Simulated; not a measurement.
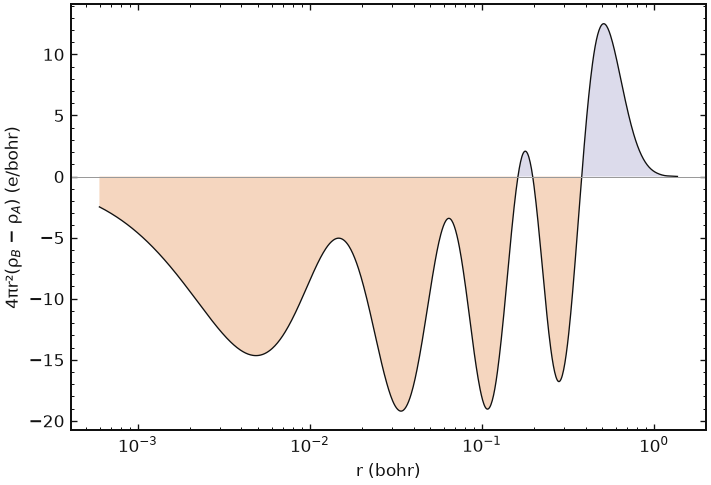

Two nuclei with the same 59 electrons, [Kr] 4d10 4f13 (high spin), were computed: Ac³⁰⁺; Po²⁵⁺. Theory: scalar-relativistic Kohn-Sham, LDA (Slater exchange, Perdew-Wang correlation), spin-polarised, spherical densities, finite nucleus (computed with the in-house radial solver).

The plot shows the radial density of run B less that of run A; on the logarithmic r axis, areas aren't charges.

> Assign A and B and describe the change of the density.

A is Ac³⁰⁺; B is Po²⁵⁺. B holds 3.6 electrons more than A where the difference is positive (most at r = 0.51 bohr) and 3.6 electrons fewer where it is negative (most at r = 0.034 bohr), with no net change. The larger nuclear charge draws every shell in.

Run times: two timed runs behind this took 0.26 s of wall time each, on one thread (processor not recorded).
